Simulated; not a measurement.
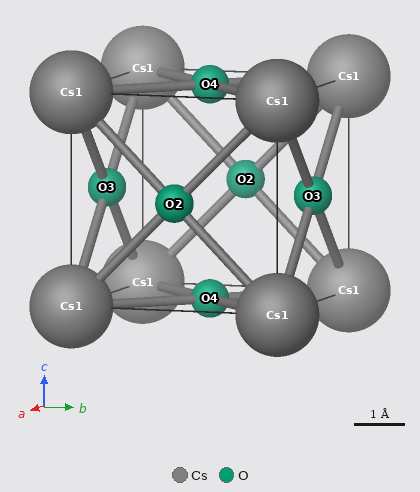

The structure (ball-and-stick view of the cell of the calculation, seen slightly off an axis; atoms are numbered from 1 in the order of the input).

**CsO3: single-point calculation**

CsO3 (4 atoms in the cell), computed with DFT PBE, scalar-relativistic, plane waves, PAW, spin-polarised.

The structure was made by swapping elements on the sites of another compound; it need not be a known phase. It belongs to a series of runs on one base structure; here: Cu3Pd type (P4/mmm, No. 123). Figures and captions count atoms from 1; the log counts them from 0 in places.

Input:
```yaml
crystal:
  lattice:
    - [4.4363213291, 0.0, 0.0]
    - [0.0, 4.4363213291, 0.0]
    - [0.0, 0.0, 4.3907221378]
  atoms:
    - { symbol: Cs, position: [0.0, 0.0, 0.0] }
    - { symbol: O, position: [0.0, 0.5, 0.5], spin: 1.0 }
    - { symbol: O, position: [0.5, 0.0, 0.5], spin: 1.0 }
    - { symbol: O, position: [0.5, 0.5, 0.0], spin: 1.0 }
basis:
  ecutwfc: 420
kpoints:
  mp_grid: { grid: [4, 4, 4] }
hamiltonian:
  xc: pbe
scf:
  occupations: { method: gaussian, width: 0.1 }
  lower_state_search: "off"
output:
  forces: true
  stress: true
  eigenvalues: true
  populations: true
magnetization:
  spin_polarized: true
```

Machine: 1 thread of Intel Xeon (Granite Rapids), 192 GiB of memory available, shared host.

Launched with:
```bash
dft run input.yaml --threads 1 --pin off --max-ram 2560MiB --backend cpu --events-out ev --progress --plain --runs-dir out
```

What the program printed:
```
Engine: dft, x86_64-unknown-linux-gnu
Pseudopotentials: kind: paw
Pseudopotential: Cs, paw, valence charge 9, recommended cutoff 420 eV (normal), Cs.paw
Pseudopotential: O, paw, valence charge 6, recommended cutoff 420 eV (normal), O.paw
Functional definition: PBE
  parameter kappa = 0.804
  parameter beta = 0.06672455060314922
  exchange = pbe_x(kappa = kappa, mu = beta*pi^2/3)
  correlation = pbe_c(beta = beta)
Crystal: 4 atoms, lattice volume = 86.414 Å³
Basis set: ecut = 420 eV, 1727 PW (Γ), exchange–correlation on 60×60×60 points (8 copies of the dense FFT grid, shifted against one another)
Bands: 19, of which v1, the nominal top of the filled ones, is band 14 counted from 1 (13 counted from 0)
Symmetry: 16 space group operations
Space group: P4/mmm (ITA 123), of the structure as read, at distance tolerance 4.4e-5 Å
Magnetic group: BNS 123.339 (UNI 999), of the structure as read, at distance tolerance 4.4e-5 Å
k-points: 18 of 64
Non-local potential: Cs, projectors of the file, l = 0: 3, l = 1: 2, l = 2: 2, l = 3: 2
Non-local potential: O, projectors of the file, l = 0: 2, l = 1: 2, l = 2: 1
PAW form: soft (Blöchl's): semilocal exchange-correlation on the pseudo side does not see the compensation charge
PAW one-centre angular grid: Cs, 194 points (default); XC on 64 Gauss nodes
PAW one-centre angular grid: O, 110 points (default); XC on 64 Gauss nodes
Initial density: superposition of atomic densities (chi_scale 0.1, normalization cell, long waves kept (reshape's long-wave potential 0.00 eV rms))
Starting moments: Σ|m| = 3 μB on 3 of 4 sites
Initial wavefunctions: pseudopotential atomic-orbital guess
Functional: x = pbe(κ = 0.804, μ = 0.2195149727645171), c = pbe(β = 0.06672455060314922)
SCF iter   1: F=—  HF=-7363.530312 eV  |F-HF|=—  |Δ(HF+E_count)|=         —  Δρ=7.52e-2 (↑1.99e-2 ↓7.52e-2)  dr2=5.99e0  dr2_m=1.39e0  M=4.977 μB ∫|m|=4.987 μB  β_m=1.00  ethr=3.10e-3  ⟨swp⟩=7.5  Hψ=3884  notcnv=0
preconditioner: auto → Kerker (q_TF=auto, 2.247 Å⁻¹)  [metal: Δε(μ)=0.024 eV  Ē_g=10.405 eV  σ=0.100 eV  W_gap=0.13  n_scr=18 (ndim 8)  ℏωp=20.0 eV  f_vac=0.002  D(μ)=6.42/eV (n_scr^D=80)]
spin=Collinear: Kerker preconditioning applied to the charge; magnetization (m = ρ↑ − ρ↓) channel mixes plain (no charge-response kernel on spin).
SCF iter   2: F=—  HF=-7362.743865 eV  |F-HF|=—  |Δ(HF+E_count)|=   7.86e-1  Δρ=3.18e-2 (↑1.58e-2 ↓3.18e-2)  dr2=3.03e0  dr2_m=1.08e-1  M=5.000 μB ∫|m|=5.044 μB  β_m=0.30  ethr=3.10e-3  ⟨swp⟩=2.5  Hψ=1499  notcnv=0  defer=29
SCF iter   3: F=—  HF=-7362.406884 eV  |F-HF|=—  |Δ(HF+E_count)|=   3.37e-1  Δρ=5.87e-2 (↑1.45e-2 ↓5.87e-2)  dr2=6.17e0  dr2_m=5.55e-1  M=5.000 μB ∫|m|=5.046 μB  β_m=0.30  ethr=3.10e-3  ⟨swp⟩=2.9  Hψ=1306  notcnv=0  defer=29
SCF iter   4: F=—  HF=-7362.083405 eV  |F-HF|=—  |Δ(HF+E_count)|=   3.23e-1  Δρ=1.67e-2 (↑1.67e-2 ↓1.17e-2)  dr2=5.99e-1  dr2_m=8.93e-2  M=5.000 μB ∫|m|=5.038 μB  β_m=0.30  ethr=3.10e-3  ⟨swp⟩=2.2  Hψ=1270  notcnv=0  defer=33
SCF iter   5: F=—  HF=-7361.971244 eV  |F-HF|=—  |Δ(HF+E_count)|=   1.12e-1  Δρ=5.48e-2 (↑9.52e-3 ↓5.48e-2)  dr2=3.57e0  dr2_m=6.78e-1  M=5.000 μB ∫|m|=5.045 μB  β_m=0.30  ethr=2.22e-3  ⟨swp⟩=2.7  Hψ=1280  notcnv=0  defer=34
SCF iter   6: F=—  HF=-7361.952477 eV  |F-HF|=—  |Δ(HF+E_count)|=   1.88e-2  Δρ=3.62e-2 (↑5.85e-3 ↓3.62e-2)  dr2=1.86e0  dr2_m=2.32e-1  M=5.000 μB ∫|m|=5.040 μB  β_m=0.30  ethr=2.22e-3  ⟨swp⟩=2.4  Hψ=1201  notcnv=0  defer=25
SCF iter   7: F=—  HF=-7361.913036 eV  |F-HF|=—  |Δ(HF+E_count)|=   3.94e-2  Δρ=2.34e-2 (↑5.21e-3 ↓2.34e-2)  dr2=6.03e-1  dr2_m=1.34e-1  M=5.000 μB ∫|m|=5.039 μB  β_m=0.30  ethr=2.22e-3  ⟨swp⟩=2.1  Hψ=919  notcnv=0  defer=25
SCF iter   8: F=—  HF=-7361.919220 eV  |F-HF|=—  |Δ(HF+E_count)|=   6.18e-3  Δρ=1.21e-2 (↑3.53e-3 ↓1.21e-2)  dr2=2.12e-1  dr2_m=3.24e-2  M=5.000 μB ∫|m|=5.039 μB  β_m=0.30  ethr=2.22e-3  ⟨swp⟩=1.2  Hψ=979  notcnv=0  defer=22
Mixer restart at iter 8: flushing history
spin-set hold released at iteration 8 (site moments contracting): the magnetisation degrees of freedom join the quasi-Newton model from the next iteration; the mixer history was flushed
SCF iter   9: F=—  HF=-7361.965304 eV  |F-HF|=—  |Δ(HF+E_count)|=   4.61e-2  Δρ=3.40e-2 (↑3.14e-3 ↓3.40e-2)  dr2=1.58e0  dr2_m=2.17e-1  M=5.000 μB ∫|m|=5.044 μB  β_m=0.14  ethr=7.86e-4  ⟨swp⟩=1.9  Hψ=744  notcnv=0  defer=22  recentre
SCF iter  10: F=—  HF=-7361.916761 eV  |F-HF|=—  |Δ(HF+E_count)|=   4.85e-2  Δρ=4.14e-3 (↑2.93e-3 ↓4.14e-3)  dr2=2.06e-2  dr2_m=7.23e-3  M=5.000 μB ∫|m|=5.040 μB  β_m=0.09  ethr=7.86e-4  ⟨swp⟩=1.6  Hψ=847  notcnv=0  defer=22
SCF iter  11: F=—  HF=-7361.918344 eV  |F-HF|=—  |Δ(HF+E_count)|=   1.58e-3  Δρ=2.47e-3 (↑2.47e-3 ↓2.27e-3)  dr2=3.29e-3  dr2_m=3.89e-3  M=5.000 μB ∫|m|=5.041 μB  β_m=0.26  ethr=7.63e-5  ⟨swp⟩=1.1  Hψ=716  notcnv=0  defer=22
SCF iter  12: F=—  HF=-7361.922935 eV  |F-HF|=—  |Δ(HF+E_count)|=   4.59e-3  Δρ=1.21e-3 (↑7.61e-4 ↓1.21e-3)  dr2=2.76e-3  dr2_m=4.57e-4  M=5.000 μB ∫|m|=5.046 μB  β_m=0.47  ethr=1.22e-5  ⟨swp⟩=2.1  Hψ=1086  notcnv=0  defer=22
SCF iter  13: F=—  HF=-7361.923472 eV  |F-HF|=—  |Δ(HF+E_count)|=   5.37e-4  Δρ=4.37e-4 (↑1.69e-4 ↓4.37e-4)  dr2=4.09e-4  dr2_m=3.01e-5  M=5.000 μB ∫|m|=5.047 μB  β_m=0.74  ethr=1.02e-5  ⟨swp⟩=1.6  Hψ=767  notcnv=0  defer=22
SCF iter  14: F=—  HF=-7361.923696 eV  |F-HF|=—  |Δ(HF+E_count)|=   2.24e-4  Δρ=1.68e-4 (↑1.01e-4 ↓1.68e-4)  dr2=6.64e-5  dr2_m=4.36e-6  M=5.000 μB ∫|m|=5.047 μB  β_m=0.75  ethr=1.51e-6  ⟨swp⟩=1.6  Hψ=745  notcnv=0  defer=22
SCF iter  15: F=—  HF=-7361.923766 eV  |F-HF|=—  |Δ(HF+E_count)|=   6.99e-5  Δρ=7.96e-5 (↑2.11e-5 ↓7.96e-5)  dr2=3.88e-6  dr2_m=1.36e-6  M=5.000 μB ∫|m|=5.047 μB  β_m=0.88  ethr=2.46e-7  ⟨swp⟩=2.2  Hψ=1096  notcnv=0  defer=22
SCF iter  16: F=—  HF=-7361.923768 eV  |F-HF|=—  |Δ(HF+E_count)|=   2.34e-6  Δρ=7.00e-5 (↑6.53e-6 ↓7.00e-5)  dr2=2.28e-6  dr2_m=1.04e-6  M=5.000 μB ∫|m|=5.047 μB  β_m=0.94  ethr=1.44e-8  ⟨swp⟩=2.1  Hψ=1126  notcnv=0  defer=22
SCF iter  17: F=—  HF=-7361.923770 eV  |F-HF|=—  |Δ(HF+E_count)|=   1.91e-6  Δρ=7.55e-5 (↑6.33e-6 ↓7.55e-5)  dr2=3.63e-6  dr2_m=1.20e-6  M=5.000 μB ∫|m|=5.047 μB  β_m=0.36  ethr=8.44e-9  ⟨swp⟩=2.2  Hψ=1118  notcnv=0  defer=22
SCF iter  18: F=—  HF=-7361.923773 eV  |F-HF|=—  |Δ(HF+E_count)|=   2.64e-6  Δρ=6.70e-5 (↑6.62e-6 ↓6.70e-5)  dr2=3.38e-6  dr2_m=9.32e-7  M=5.000 μB ∫|m|=5.047 μB  β_m=0.36  ethr=8.44e-9  ⟨swp⟩=2.0  Hψ=1146  notcnv=0  defer=22
SCF iter  19: F=—  HF=-7361.923776 eV  |F-HF|=—  |Δ(HF+E_count)|=   2.87e-6  Δρ=3.38e-5 (↑5.69e-6 ↓3.38e-5)  dr2=7.81e-7  dr2_m=2.55e-7  M=5.000 μB ∫|m|=5.047 μB  β_m=0.86  ethr=8.44e-9  ⟨swp⟩=2.0  Hψ=1159  notcnv=0  defer=22
SCF iter  20: F=—  HF=-7361.923778 eV  |F-HF|=—  |Δ(HF+E_count)|=   2.34e-6  Δρ=4.94e-5 (↑4.02e-6 ↓4.94e-5)  dr2=3.08e-6  dr2_m=4.47e-7  M=5.000 μB ∫|m|=5.047 μB  β_m=0.72  ethr=2.89e-9  ⟨swp⟩=3.1  Hψ=1531  notcnv=0  defer=22  recentre
SCF iter  21: F=—  HF=-7361.923778 eV  |F-HF|=—  |Δ(HF+E_count)|=   5.54e-7  Δρ=2.78e-5 (↑2.83e-6 ↓2.78e-5)  dr2=9.58e-7  dr2_m=1.55e-7  M=5.000 μB ∫|m|=5.047 μB  β_m=0.87  ethr=2.89e-9  ⟨swp⟩=2.0  Hψ=1163  notcnv=0  defer=22
iter 22 met the thresholds in force, and the SCF goes on: an eigenvalue changes by 1.12 meV, over its tolerance of 0.50 meV (output.eigenvalues, Limitations)
SCF iter  22: F=-7361.923778 eV  HF=-7361.923778 eV  |F-HF|=5.82e-8  |Δ(HF+E_count)|=   6.42e-7  Δρ=9.40e-6 (↑7.97e-7 ↓9.40e-6)  dr2=8.30e-8  dr2_m=1.78e-8  M=5.000 μB ∫|m|=5.047 μB  β_m=0.93  ethr=3.70e-10  ⟨swp⟩=6.9  Hψ=3912  notcnv=0
SCF iter  23: F=-7361.923778 eV  HF=-7361.923778 eV  |F-HF|=9.67e-8  |Δ(HF+E_count)|=   4.16e-8  Δρ=9.51e-6 (↑8.02e-7 ↓9.51e-6)  dr2=1.16e-7  dr2_m=1.68e-8  M=5.000 μB ∫|m|=5.047 μB  β_m=0.97  ethr=3.07e-10  ⟨swp⟩=2.0  Hψ=1147  notcnv=0
SCF iter  24: F=-7361.923778 eV  HF=-7361.923778 eV  |F-HF|=1.41e-8  |Δ(HF+E_count)|=   5.97e-9  Δρ=3.49e-6 (↑3.84e-7 ↓3.49e-6)  dr2=1.66e-8  dr2_m=2.25e-9  M=5.000 μB ∫|m|=5.047 μB  ethr=3.07e-10  ⟨swp⟩=2.4  Hψ=2529  notcnv=0
SCF 1 converged in 24 iterations: F = -7361.923778 eV  dr2 = 1.66e-8
  greatest PAW one-centre occupation: 0.927 electrons in one spin orbital (limit 2), on the Cs atom at site 0 (counted from 0), in its partial waves of l = 0
```

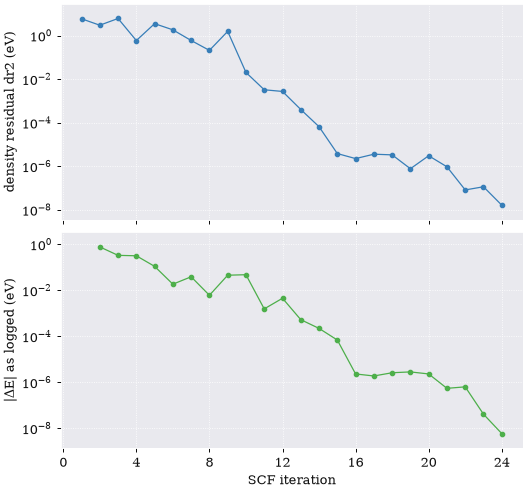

Convergence of the self-consistent field: density residual dr2 and size of the energy change against the SCF iteration. The residual falls unevenly and jumps up by a factor of two or more 4 times on the way down.

```
SCF converged after 24 iterations
an eigenvalue changed by more than its tolerance at an iteration that met the thresholds in force, so the SCF went on 1 time: the last check found none over its tolerance
Magnetization: 5.0000 μB (16.0000 up, 11.0000 down)
Absolute magnetization: 5.0465 μB (∫|ρ↑−ρ↓|, with the PAW one-centre terms)
Spin contamination: 0.0281 ħ² per cell (⟨S²⟩ above its minimum at these occupations)
Per-site moments (μB) at R_I (Å): [(0.05568544047178847, 1.287360024899305), (1.6416941330558528, 1.287360024899305), (1.6416941330558528, 1.287360024899305), (1.6497824329241415, 1.287360024899305)]
Free energy (F): -7361.923778 eV
Harris-Foulkes:  -7361.923778 eV  (|F-HF|=1.41e-8)
Internal energy: -7361.885892 eV  (E = F + TS)
E sigma→0 (E₀):  -7361.904835 eV
Entropy (-TS):   -0.037886 eV (-9.472 meV/atom)
Fermi energy:    1.596607 eV
--- Per-component energies (eV) ---
  E_band       = -145.439073
  E_kinetic    = 643.165290
  E_local      = -1301.654561  (includes V_loc(G=0)·N_el)
  E_nonlocal   = 179.438026
  E_hartree    = 427.366319
  E_xc         = -387.052238
  E_vxc        = -396.922924  (∫ρ·V_xc dr)
  E_paw        = -5537.592070  (= ΣΔE_a)
  E_vpaw       = -124.204707  (= ΣTr[D̂ρ^β])
  E_aug_tail   = 0.006699  (compensation charges beyond the density's cutoff)
  E_ewald      = -1385.563358
  E_smearing   = -0.037886  (= −TS)
  E_closure    = 0.000000  (closes the sum)
  Σ components = -7361.923778   (vs F -7361.923778, Δ=0.00e0)
--- Forces (eV/Å), atoms counted from 1 ---
  atom   1  Cs    -0.00000000    -0.00000000     0.00000000
  atom   2  O      0.00000000    -0.00000000     0.00000000
  atom   3  O      0.00000000    -0.00000000     0.00000000
  atom   4  O      0.00000000    -0.00000000     0.00000000
  max |Σ_I F_I| component: 4.48e-29 eV/Å
--- Stress (GPa, compression-positive) ---
       -1.202932       0.000000       0.000000
        0.000000      -1.202932       0.000000
        0.000000       0.000000      -1.153133
  P = ⅓ Tr σ = -1.1863 GPa (-11.863 kbar)
--- Band table (eV; the first three rows and the last of 36) ---
  k-point 0 ↑: bands = ["-17.2700", "-15.7163", "-15.5888", "-15.5828", "-4.0394", "-4.0394", "-4.0168", "-1.1151", "-1.1091", "-1.1091", "-0.6031", "-0.6018", "-0.6018", "-0.0490", "-0.0490", "-0.0459", "8.5567", "8.7086", "8.7695"]
  k-point 1 ↑: bands = ["-17.1690", "-15.7945", "-15.6280", "-15.5852", "-3.9458", "-3.9117", "-3.9117", "-1.1991", "-1.1991", "-1.1458", "-0.6977", "-0.6276", "-0.6276", "-0.4361", "-0.1777", "-0.1777", "9.1320", "9.2043", "9.9175"]
  k-point 2 ↑: bands = ["-17.0460", "-15.9284", "-15.6393", "-15.5817", "-3.8671", "-3.7638", "-3.7638", "-1.3749", "-1.3749", "-1.0405", "-0.9363", "-0.7879", "-0.4468", "-0.4468", "-0.4446", "-0.4446", "9.6921", "9.8090", "11.5959"]
  k-point 17 ↓: bands = ["-16.8441", "-13.0278", "-13.0278", "-13.0170", "-4.3339", "-4.2994", "-4.2994", "0.4836", "1.5885", "1.5885", "1.6227", "2.2103", "2.2457", "2.2457", "2.7943", "2.8267", "10.1971", "10.2080", "10.2080"]
--- Löwdin populations: 4 sites ---
  site symbol       q [e]    m [muB]
     0     Cs      8.1215     0.0457
     1      O      6.2687     1.6633
     2      O      6.2687     1.6633
     3      O      6.2620     1.6712
  spilling = 0.002932 (of n_electrons = 27.000000)
```

File populations.tsv:
```
# site	symbol	l	j	q_up	q_dn
# orbitals = lowdin
# n_electrons = 27.000000
# spilling = 0.002932
0	Cs	0_5S	-	0.975528	0.974707
0	Cs	0_6S	-	0.121851	0.140477
0	Cs	1_5P	-	2.986216	2.922702
1	O	0_2S	-	0.980772	0.975468
1	O	1_2P	-	2.985242	1.327212
2	O	0_2S	-	0.980772	0.975468
2	O	1_2P	-	2.985242	1.327212
3	O	0_2S	-	0.981069	0.975755
3	O	1_2P	-	2.985511	1.319632
```

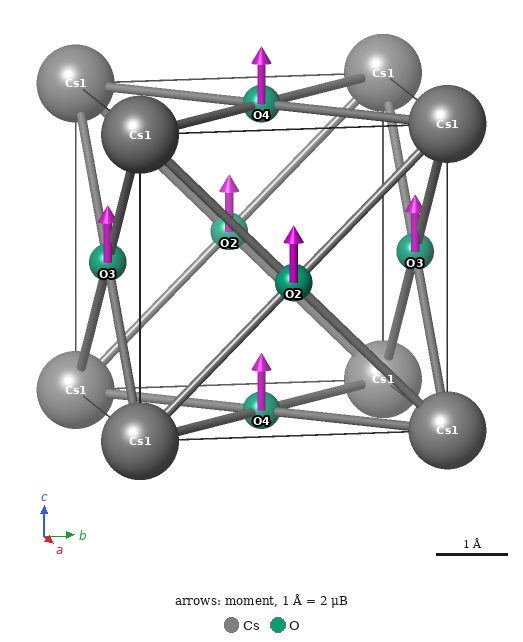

Magnetic moments of the sites as pink arrows (ball-and-stick view of the cell of the calculation, seen slightly off an axis; atoms are numbered from 1 in the order of the input); small moments hardly show. The run is collinear, so the axis drawn is arbitrary. Site moments: O4 (1.65 μB); O2, O3 (1.64 μB); Cs1 (0.06 μB). They are counted near the atoms and needn't add up to the moment of the cell.

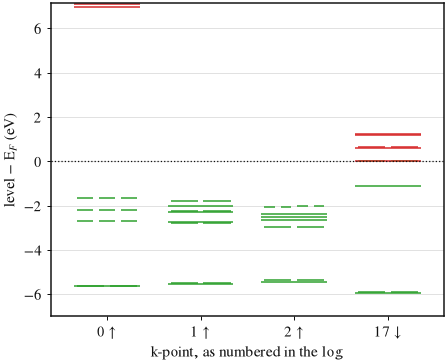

Kohn–Sham levels near the Fermi level (dotted) at the few k-points that the log prints; levels within 0.02 eV of each other stand side by side. The system is metallic on the full mesh.

Key numbers:

```tsv
quantity	value
outcome	converged
space group (tolerance 0.01 Å)	P4/mmm (123)
electrons treated	27
free energy	−7361.9238 eV
Fermi energy	1.597 eV
gap on the k-point mesh	none (metallic)
net moment of the cell	5.00 μB
integrated absolute moment	5.05 μB
pressure	−1.19 GPa
largest force (length of the vector)	under 0.001 eV/Å
wall time	4.1 s
peak memory	0.4 GiB
```
